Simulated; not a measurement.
# Run report: C3H9ClGe, molecular dynamics (part 1 of 5)

C3H9ClGe, computed with RHF/def2-SVP.

It belongs to a series of runs on one base structure; here: dynamics from the last frame of an earlier run.

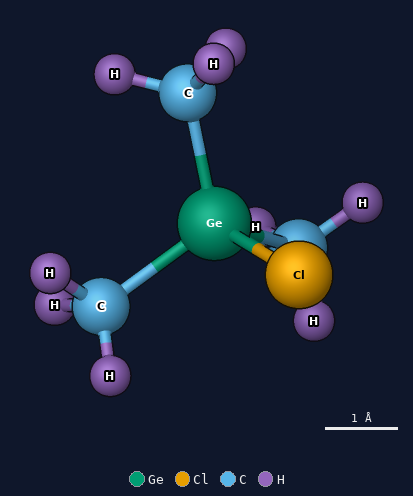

Figure 1. The starting structure (ball-and-stick view, seen at a tilt). Sticks mark near contacts. Bond lengths as drawn: Cl–Ge 2.15 Å, C–Ge 1.90 to 2.08 Å and C–H 1.05 to 1.18 Å.

### Key numbers

| quantity | value |
| --- | --- |
| outcome | finished |
| mean temperature over the second half | 356 K |
| trajectory | 100 steps, 50 fs |
| ensemble | nve |
| temperature in the input | 300.0 K |
| time step | 0.5 fs |
| potential energy (last step) | −72199.0238 eV |
| mean-field energy (last step) | −72199.0238 eV |
| largest force (length of the vector) (last step) | 4.380 eV/Å |
| hardware | 2 threads of Intel Xeon (Granite Rapids), 32 GiB of memory available, shared host |
| wall time | 3.4 min (CPU time 6.6 min) |
| peak memory | 0.42 GiB |

So short a trajectory is not equilibrated.

### Input file
```yaml
crystal:
  periodic: [false, false, false]
  atoms:
    - { symbol: Ge, position_ang: [-0.003994, -0.064446, -0.096427] }
    - { symbol: Cl, position_ang: [0.07755, -0.217677, 2.048377] }
    - { symbol: C, position_ang: [1.879679, 0.115308, -0.650415] }
    - { symbol: H, position_ang: [2.256217, -0.918986, -0.756282] }
    - { symbol: H, position_ang: [2.066473, 0.478169, -1.728156] }
    - { symbol: H, position_ang: [2.535343, 0.559932, 0.045743] }
    - { symbol: C, position_ang: [-1.05611, 1.698998, -0.442588] }
    - { symbol: H, position_ang: [-2.089774, 1.579355, -0.082585] }
    - { symbol: H, position_ang: [-0.529296, 2.453264, 0.056892] }
    - { symbol: H, position_ang: [-1.048277, 1.846829, -1.520736] }
    - { symbol: C, position_ang: [-0.866998, -1.625642, -0.750462] }
    - { symbol: H, position_ang: [-1.85046, -1.348392, -1.174396] }
    - { symbol: H, position_ang: [-0.360956, -2.078552, -1.577153] }
    - { symbol: H, position_ang: [-1.114814, -2.438619, 0.063814] }
basis:
  gaussian: { orbitals: def2-SVP }
hamiltonian:
  xc: hf
md:
  timestep: 0.5
  n_steps: 100
  ensemble: nve
  temperature: 300.0
  initial_velocities: maxwell_boltzmann
  seed: 280130
```

Launch command:
```bash
dft run input.yaml --threads 2 --pin off --max-ram 3072MiB --backend cpu --events-out ev --progress --plain --runs-dir out
```

### Log
```
Engine: dft, x86_64-unknown-linux-gnu
Functional definition: HF
  exchange = exact_x
  correlation = 0
1490 factors; integrals over basis functions are off by at most 3.8e-4 eV
mean field evaluation 1: about -72195.8983 eV, gradient 3.3e1 eV
mean field evaluation 2: about -72195.9569 eV, gradient 3.3e1 eV
mean field evaluation 4: about -72199.0340 eV, gradient 3.5e0 eV
mean field evaluation 8: about -72199.0718 eV, gradient 1.1e-4 eV
mean field -72199.07178648 eV, -2653.2669498645 hartree, gradient 2.7e-5 eV, S^2 0.000000; 0 other end points of the search recorded, 0 dependent functions left out
the calculation of the forces begins
reference -72199.07178648 eV, -2653.2669498645 hartree; 38, 38 occupied and 99, 99 virtual orbitals, 1490 factors
md step     0: t =     0.00 fs  T =   300.0 K  F+E_penalty+E_count = -72199.07178648 eV  E_kin = 0.465336 eV  conserved = -72198.60645048 eV  (33 SCF iters)
these checks for a lower state are left out or cut short: starts, cluster_reference, orbital_swaps, neighbouring_geometries, increment
1490 factors; integrals over basis functions are off by at most 3.7e-4 eV
mean field evaluation 16: about -72199.1361 eV, gradient 1.7e-3 eV
mean field -72199.13605667 eV, -2653.2693117506 hartree, gradient 2.1e-5 eV, S^2 0.000000; 0 other end points of the search recorded, 0 dependent functions left out
the calculation of the forces begins
reference -72199.13605667 eV, -2653.2693117506 hartree; 38, 38 occupied and 99, 99 virtual orbitals, 1490 factors
md step     1: t =     0.50 fs  T =   340.7 K  F+E_penalty+E_count = -72199.13605667 eV  E_kin = 0.528409 eV  conserved = -72198.60764753 eV  (31 SCF iters)
[... from here on the SCF iterations and repeated set-up lines of each step are left out, up to the last step ...]
md step     2: t =     1.00 fs  T =   382.4 K  F+E_penalty+E_count = -72199.20242912 eV  E_kin = 0.593105 eV  conserved = -72198.60932455 eV  (31 SCF iters)
md step     3: t =     1.50 fs  T =   409.4 K  F+E_penalty+E_count = -72199.24584399 eV  E_kin = 0.634965 eV  conserved = -72198.61087890 eV  (31 SCF iters)
md step     4: t =     2.00 fs  T =   407.9 K  F+E_penalty+E_count = -72199.24417999 eV  E_kin = 0.632730 eV  conserved = -72198.61145002 eV  (32 SCF iters)
md step     5: t =     2.50 fs  T =   374.5 K  F+E_penalty+E_count = -72199.19120500 eV  E_kin = 0.580852 eV  conserved = -72198.61035322 eV  (32 SCF iters)
md step     6: t =     3.00 fs  T =   321.3 K  F+E_penalty+E_count = -72199.10606333 eV  E_kin = 0.498299 eV  conserved = -72198.60776430 eV  (32 SCF iters)
md step     7: t =     3.50 fs  T =   273.5 K  F+E_penalty+E_count = -72199.02938497 eV  E_kin = 0.424277 eV  conserved = -72198.60510816 eV  (32 SCF iters)
md step     8: t =     4.00 fs  T =   256.2 K  F+E_penalty+E_count = -72199.00157333 eV  E_kin = 0.397347 eV  conserved = -72198.60422635 eV  (31 SCF iters)
md step     9: t =     4.50 fs  T =   277.5 K  F+E_penalty+E_count = -72199.03610954 eV  E_kin = 0.430437 eV  conserved = -72198.60567227 eV  (31 SCF iters)
md step    10: t =     5.00 fs  T =   324.5 K  F+E_penalty+E_count = -72199.11150359 eV  E_kin = 0.503298 eV  conserved = -72198.60820582 eV  (31 SCF iters)
md step    11: t =     5.50 fs  T =   373.1 K  F+E_penalty+E_count = -72199.18885318 eV  E_kin = 0.578715 eV  conserved = -72198.61013865 eV  (32 SCF iters)
md step    12: t =     6.00 fs  T =   403.6 K  F+E_penalty+E_count = -72199.23673685 eV  E_kin = 0.626043 eV  conserved = -72198.61069431 eV  (32 SCF iters)
md step    13: t =     6.50 fs  T =   408.6 K  F+E_penalty+E_count = -72199.24384201 eV  E_kin = 0.633723 eV  conserved = -72198.61011918 eV  (32 SCF iters)
md step    14: t =     7.00 fs  T =   391.6 K  F+E_penalty+E_count = -72199.21651546 eV  E_kin = 0.607455 eV  conserved = -72198.60906042 eV  (32 SCF iters)
md step    15: t =     7.50 fs  T =   362.0 K  F+E_penalty+E_count = -72199.16959281 eV  E_kin = 0.561561 eV  conserved = -72198.60803215 eV  (32 SCF iters)
md step    16: t =     8.00 fs  T =   329.6 K  F+E_penalty+E_count = -72199.11854324 eV  E_kin = 0.511311 eV  conserved = -72198.60723175 eV  (32 SCF iters)
md step    17: t =     8.50 fs  T =   302.6 K  F+E_penalty+E_count = -72199.07603599 eV  E_kin = 0.469404 eV  conserved = -72198.60663248 eV  (32 SCF iters)
md step    18: t =     9.00 fs  T =   287.3 K  F+E_penalty+E_count = -72199.05183067 eV  E_kin = 0.445647 eV  conserved = -72198.60618373 eV  (33 SCF iters)
md step    19: t =     9.50 fs  T =   288.3 K  F+E_penalty+E_count = -72199.05315181 eV  E_kin = 0.447191 eV  conserved = -72198.60596048 eV  (33 SCF iters)
md step    20: t =    10.00 fs  T =   307.7 K  F+E_penalty+E_count = -72199.08338315 eV  E_kin = 0.477217 eV  conserved = -72198.60616578 eV  (34 SCF iters)
md step    21: t =    10.50 fs  T =   343.0 K  F+E_penalty+E_count = -72199.13906587 eV  E_kin = 0.532076 eV  conserved = -72198.60698957 eV  (32 SCF iters)
md step    22: t =    11.00 fs  T =   386.1 K  F+E_penalty+E_count = -72199.20733200 eV  E_kin = 0.598925 eV  conserved = -72198.60840715 eV  (31 SCF iters)
md step    23: t =    11.50 fs  T =   423.4 K  F+E_penalty+E_count = -72199.26672167 eV  E_kin = 0.656674 eV  conserved = -72198.61004734 eV  (32 SCF iters)
md step    24: t =    12.00 fs  T =   439.7 K  F+E_penalty+E_count = -72199.29326791 eV  E_kin = 0.682056 eV  conserved = -72198.61121234 eV  (31 SCF iters)
md step    25: t =    12.50 fs  T =   425.6 K  F+E_penalty+E_count = -72199.27130752 eV  E_kin = 0.660196 eV  conserved = -72198.61111126 eV  (31 SCF iters)
md step    26: t =    13.00 fs  T =   384.1 K  F+E_penalty+E_count = -72199.20508801 eV  E_kin = 0.595717 eV  conserved = -72198.60937108 eV  (31 SCF iters)
md step    27: t =    13.50 fs  T =   333.1 K  F+E_penalty+E_count = -72199.12329439 eV  E_kin = 0.516639 eV  conserved = -72198.60665568 eV  (31 SCF iters)
md step    28: t =    14.00 fs  T =   298.7 K  F+E_penalty+E_count = -72199.06801958 eV  E_kin = 0.463378 eV  conserved = -72198.60464133 eV  (33 SCF iters)
md step    29: t =    14.50 fs  T =   299.8 K  F+E_penalty+E_count = -72199.06979077 eV  E_kin = 0.465037 eV  conserved = -72198.60475344 eV  (33 SCF iters)
md step    30: t =    15.00 fs  T =   335.4 K  F+E_penalty+E_count = -72199.12700678 eV  E_kin = 0.520220 eV  conserved = -72198.60678722 eV  (31 SCF iters)
md step    31: t =    15.50 fs  T =   386.5 K  F+E_penalty+E_count = -72199.20874500 eV  E_kin = 0.599554 eV  conserved = -72198.60919078 eV  (32 SCF iters)
md step    32: t =    16.00 fs  T =   429.8 K  F+E_penalty+E_count = -72199.27717649 eV  E_kin = 0.666605 eV  conserved = -72198.61057179 eV  (32 SCF iters)
md step    33: t =    16.50 fs  T =   450.1 K  F+E_penalty+E_count = -72199.30867902 eV  E_kin = 0.698090 eV  conserved = -72198.61058881 eV  (32 SCF iters)
md step    34: t =    17.00 fs  T =   445.1 K  F+E_penalty+E_count = -72199.30015954 eV  E_kin = 0.690445 eV  conserved = -72198.60971477 eV  (32 SCF iters)
md step    35: t =    17.50 fs  T =   421.9 K  F+E_penalty+E_count = -72199.26294851 eV  E_kin = 0.654351 eV  conserved = -72198.60859794 eV  (32 SCF iters)
md step    36: t =    18.00 fs  T =   390.5 K  F+E_penalty+E_count = -72199.21331062 eV  E_kin = 0.605671 eV  conserved = -72198.60763968 eV  (33 SCF iters)
md step    37: t =    18.50 fs  T =   360.5 K  F+E_penalty+E_count = -72199.16607237 eV  E_kin = 0.559142 eV  conserved = -72198.60692989 eV  (33 SCF iters)
md step    38: t =    19.00 fs  T =   339.3 K  F+E_penalty+E_count = -72199.13269659 eV  E_kin = 0.526284 eV  conserved = -72198.60641270 eV  (34 SCF iters)
md step    39: t =    19.50 fs  T =   332.4 K  F+E_penalty+E_count = -72199.12160822 eV  E_kin = 0.515524 eV  conserved = -72198.60608395 eV  (34 SCF iters)
md step    40: t =    20.00 fs  T =   342.9 K  F+E_penalty+E_count = -72199.13794914 eV  E_kin = 0.531873 eV  conserved = -72198.60607640 eV  (34 SCF iters)
md step    41: t =    20.50 fs  T =   370.7 K  F+E_penalty+E_count = -72199.18154142 eV  E_kin = 0.574959 eV  conserved = -72198.60658253 eV  (33 SCF iters)
md step    42: t =    21.00 fs  T =   410.3 K  F+E_penalty+E_count = -72199.24415191 eV  E_kin = 0.636461 eV  conserved = -72198.60769107 eV  (34 SCF iters)
md step    43: t =    21.50 fs  T =   450.8 K  F+E_penalty+E_count = -72199.30851665 eV  E_kin = 0.699283 eV  conserved = -72198.60923406 eV  (33 SCF iters)
md step    44: t =    22.00 fs  T =   477.5 K  F+E_penalty+E_count = -72199.35133069 eV  E_kin = 0.740590 eV  conserved = -72198.61074106 eV  (33 SCF iters)
md step    45: t =    22.50 fs  T =   476.6 K  F+E_penalty+E_count = -72199.35081586 eV  E_kin = 0.739297 eV  conserved = -72198.61151892 eV  (32 SCF iters)
md step    46: t =    23.00 fs  T =   442.6 K  F+E_penalty+E_count = -72199.29739738 eV  E_kin = 0.686493 eV  conserved = -72198.61090485 eV  (32 SCF iters)
md step    47: t =    23.50 fs  T =   383.2 K  F+E_penalty+E_count = -72199.20323249 eV  E_kin = 0.594462 eV  conserved = -72198.60877094 eV  (32 SCF iters)
md step    48: t =    24.00 fs  T =   320.4 K  F+E_penalty+E_count = -72199.10295979 eV  E_kin = 0.496918 eV  conserved = -72198.60604184 eV  (32 SCF iters)
md step    49: t =    24.50 fs  T =   280.1 K  F+E_penalty+E_count = -72199.03889527 eV  E_kin = 0.434470 eV  conserved = -72198.60442478 eV  (33 SCF iters)
md step    50: t =    25.00 fs  T =   277.7 K  F+E_penalty+E_count = -72199.03576424 eV  E_kin = 0.430751 eV  conserved = -72198.60501348 eV  (33 SCF iters)
md step    51: t =    25.50 fs  T =   308.0 K  F+E_penalty+E_count = -72199.08489915 eV  E_kin = 0.477691 eV  conserved = -72198.60720855 eV  (32 SCF iters)
md step    52: t =    26.00 fs  T =   350.2 K  F+E_penalty+E_count = -72199.15266819 eV  E_kin = 0.543263 eV  conserved = -72198.60940554 eV  (32 SCF iters)
md step    53: t =    26.50 fs  T =   382.6 K  F+E_penalty+E_count = -72199.20385430 eV  E_kin = 0.593384 eV  conserved = -72198.61046996 eV  (32 SCF iters)
md step    54: t =    27.00 fs  T =   392.6 K  F+E_penalty+E_count = -72199.21927549 eV  E_kin = 0.608969 eV  conserved = -72198.61030625 eV  (33 SCF iters)
md step    55: t =    27.50 fs  T =   379.8 K  F+E_penalty+E_count = -72199.19852214 eV  E_kin = 0.589085 eV  conserved = -72198.60943717 eV  (33 SCF iters)
md step    56: t =    28.00 fs  T =   351.1 K  F+E_penalty+E_count = -72199.15297672 eV  E_kin = 0.544572 eV  conserved = -72198.60840460 eV  (34 SCF iters)
md step    57: t =    28.50 fs  T =   316.1 K  F+E_penalty+E_count = -72199.09776021 eV  E_kin = 0.490278 eV  conserved = -72198.60748244 eV  (33 SCF iters)
md step    58: t =    29.00 fs  T =   284.0 K  F+E_penalty+E_count = -72199.04718354 eV  E_kin = 0.440463 eV  conserved = -72198.60672061 eV  (33 SCF iters)
md step    59: t =    29.50 fs  T =   262.6 K  F+E_penalty+E_count = -72199.01341429 eV  E_kin = 0.407281 eV  conserved = -72198.60613328 eV  (32 SCF iters)
md step    60: t =    30.00 fs  T =   257.9 K  F+E_penalty+E_count = -72199.00580172 eV  E_kin = 0.399970 eV  conserved = -72198.60583199 eV  (34 SCF iters)
md step    61: t =    30.50 fs  T =   272.7 K  F+E_penalty+E_count = -72199.02898167 eV  E_kin = 0.422975 eV  conserved = -72198.60600684 eV  (34 SCF iters)
md step    62: t =    31.00 fs  T =   305.1 K  F+E_penalty+E_count = -72199.08003892 eV  E_kin = 0.473247 eV  conserved = -72198.60679233 eV  (33 SCF iters)
md step    63: t =    31.50 fs  T =   347.2 K  F+E_penalty+E_count = -72199.14669663 eV  E_kin = 0.538574 eV  conserved = -72198.60812290 eV  (34 SCF iters)
md step    64: t =    32.00 fs  T =   386.2 K  F+E_penalty+E_count = -72199.20865290 eV  E_kin = 0.598985 eV  conserved = -72198.60966808 eV  (33 SCF iters)
md step    65: t =    32.50 fs  T =   407.6 K  F+E_penalty+E_count = -72199.24302651 eV  E_kin = 0.632170 eV  conserved = -72198.61085687 eV  (32 SCF iters)
md step    66: t =    33.00 fs  T =   401.2 K  F+E_penalty+E_count = -72199.23335736 eV  E_kin = 0.622339 eV  conserved = -72198.61101847 eV  (32 SCF iters)
md step    67: t =    33.50 fs  T =   367.4 K  F+E_penalty+E_count = -72199.17967927 eV  E_kin = 0.569955 eV  conserved = -72198.60972417 eV  (32 SCF iters)
md step    68: t =    34.00 fs  T =   320.3 K  F+E_penalty+E_count = -72199.10412288 eV  E_kin = 0.496786 eV  conserved = -72198.60733729 eV  (32 SCF iters)
md step    69: t =    34.50 fs  T =   283.1 K  F+E_penalty+E_count = -72199.04430822 eV  E_kin = 0.439093 eV  conserved = -72198.60521515 eV  (33 SCF iters)
md step    70: t =    35.00 fs  T =   275.9 K  F+E_penalty+E_count = -72199.03274016 eV  E_kin = 0.427912 eV  conserved = -72198.60482842 eV  (33 SCF iters)
md step    71: t =    35.50 fs  T =   302.4 K  F+E_penalty+E_count = -72199.07545221 eV  E_kin = 0.469078 eV  conserved = -72198.60637456 eV  (33 SCF iters)
md step    72: t =    36.00 fs  T =   348.4 K  F+E_penalty+E_count = -72199.14907681 eV  E_kin = 0.540448 eV  conserved = -72198.60862914 eV  (31 SCF iters)
md step    73: t =    36.50 fs  T =   392.2 K  F+E_penalty+E_count = -72199.21846139 eV  E_kin = 0.608274 eV  conserved = -72198.61018783 eV  (32 SCF iters)
md step    74: t =    37.00 fs  T =   417.3 K  F+E_penalty+E_count = -72199.25773008 eV  E_kin = 0.647240 eV  conserved = -72198.61048994 eV  (33 SCF iters)
md step    75: t =    37.50 fs  T =   419.0 K  F+E_penalty+E_count = -72199.25969690 eV  E_kin = 0.649881 eV  conserved = -72198.60981541 eV  (33 SCF iters)
md step    76: t =    38.00 fs  T =   402.2 K  F+E_penalty+E_count = -72199.23264251 eV  E_kin = 0.623887 eV  conserved = -72198.60875555 eV  (33 SCF iters)
md step    77: t =    38.50 fs  T =   376.5 K  F+E_penalty+E_count = -72199.19180572 eV  E_kin = 0.584049 eV  conserved = -72198.60775670 eV  (33 SCF iters)
md step    78: t =    39.00 fs  T =   351.6 K  F+E_penalty+E_count = -72199.15243351 eV  E_kin = 0.545449 eV  conserved = -72198.60698409 eV  (33 SCF iters)
md step    79: t =    39.50 fs  T =   335.4 K  F+E_penalty+E_count = -72199.12674078 eV  E_kin = 0.520296 eV  conserved = -72198.60644453 eV  (33 SCF iters)
md step    80: t =    40.00 fs  T =   333.4 K  F+E_penalty+E_count = -72199.12328450 eV  E_kin = 0.517120 eV  conserved = -72198.60616465 eV  (33 SCF iters)
md step    81: t =    40.50 fs  T =   348.2 K  F+E_penalty+E_count = -72199.14628272 eV  E_kin = 0.540027 eV  conserved = -72198.60625584 eV  (33 SCF iters)
md step    82: t =    41.00 fs  T =   378.5 K  F+E_penalty+E_count = -72199.19393082 eV  E_kin = 0.587094 eV  conserved = -72198.60683714 eV  (33 SCF iters)
md step    83: t =    41.50 fs  T =   418.3 K  F+E_penalty+E_count = -72199.25680263 eV  E_kin = 0.648900 eV  conserved = -72198.60790247 eV  (33 SCF iters)
md step    84: t =    42.00 fs  T =   457.1 K  F+E_penalty+E_count = -72199.31825176 eV  E_kin = 0.709015 eV  conserved = -72198.60923702 eV  (34 SCF iters)
md step    85: t =    42.50 fs  T =   482.0 K  F+E_penalty+E_count = -72199.35803489 eV  E_kin = 0.747615 eV  conserved = -72198.61042010 eV  (33 SCF iters)
md step    86: t =    43.00 fs  T =   482.3 K  F+E_penalty+E_count = -72199.35904454 eV  E_kin = 0.748138 eV  conserved = -72198.61090700 eV  (33 SCF iters)
md step    87: t =    43.50 fs  T =   454.8 K  F+E_penalty+E_count = -72199.31567875 eV  E_kin = 0.705446 eV  conserved = -72198.61023244 eV  (33 SCF iters)
md step    88: t =    44.00 fs  T =   407.4 K  F+E_penalty+E_count = -72199.24040862 eV  E_kin = 0.631999 eV  conserved = -72198.60840934 eV  (33 SCF iters)
md step    89: t =    44.50 fs  T =   358.7 K  F+E_penalty+E_count = -72199.16262703 eV  E_kin = 0.556345 eV  conserved = -72198.60628247 eV  (33 SCF iters)
md step    90: t =    45.00 fs  T =   328.9 K  F+E_penalty+E_count = -72199.11531359 eV  E_kin = 0.510110 eV  conserved = -72198.60520408 eV  (33 SCF iters)
md step    91: t =    45.50 fs  T =   328.3 K  F+E_penalty+E_count = -72199.11508966 eV  E_kin = 0.509188 eV  conserved = -72198.60590197 eV  (33 SCF iters)
md step    92: t =    46.00 fs  T =   350.7 K  F+E_penalty+E_count = -72199.15171221 eV  E_kin = 0.543952 eV  conserved = -72198.60776006 eV  (33 SCF iters)
md step    93: t =    46.50 fs  T =   378.7 K  F+E_penalty+E_count = -72199.19682623 eV  E_kin = 0.587357 eV  conserved = -72198.60946968 eV  (33 SCF iters)
md step    94: t =    47.00 fs  T =   395.2 K  F+E_penalty+E_count = -72199.22312469 eV  E_kin = 0.612966 eV  conserved = -72198.61015880 eV  (33 SCF iters)
md step    95: t =    47.50 fs  T =   392.0 K  F+E_penalty+E_count = -72199.21789700 eV  E_kin = 0.608096 eV  conserved = -72198.60980072 eV  (34 SCF iters)
md step    96: t =    48.00 fs  T =   371.0 K  F+E_penalty+E_count = -72199.18436652 eV  E_kin = 0.575484 eV  conserved = -72198.60888220 eV  (33 SCF iters)
md step    97: t =    48.50 fs  T =   339.8 K  F+E_penalty+E_count = -72199.13502662 eV  E_kin = 0.527124 eV  conserved = -72198.60790255 eV  (33 SCF iters)
md step    98: t =    49.00 fs  T =   307.6 K  F+E_penalty+E_count = -72199.08421574 eV  E_kin = 0.477111 eV  conserved = -72198.60710456 eV  (33 SCF iters)
md step    99: t =    49.50 fs  T =   282.1 K  F+E_penalty+E_count = -72199.04410732 eV  E_kin = 0.437591 eV  conserved = -72198.60651626 eV  (33 SCF iters)
these checks for a lower state are left out or cut short: starts, cluster_reference, orbital_swaps, neighbouring_geometries, increment
1490 factors; integrals over basis functions are off by at most 4.5e-4 eV
mean field -72199.02381029 eV, -2653.2651867721 hartree, gradient 2.9e-5 eV, S^2 0.000000; 0 other end points of the search recorded, 0 dependent functions left out
the calculation of the forces begins
reference -72199.02381029 eV, -2653.2651867721 hartree; 38, 38 occupied and 99, 99 virtual orbitals, 1490 factors
1490 factors; integrals over basis functions are off by at most 4.5e-4 eV
mean field evaluation 768: about -72199.0202 eV, gradient 1.1e0 eV
mean field -72199.02381029 eV, -2653.2651867721 hartree, gradient 2.9e-5 eV, S^2 0.000000; 1 other end points of the search recorded, 0 dependent functions left out
the calculation of the forces begins
reference -72199.02381029 eV, -2653.2651867721 hartree; 38, 38 occupied and 99, 99 virtual orbitals, 1490 factors
md step   100: t =    50.00 fs  T =   269.3 K  F+E_penalty+E_count = -72199.02381029 eV  E_kin = 0.417674 eV  conserved = -72198.60613617 eV  (34 SCF iters)
```
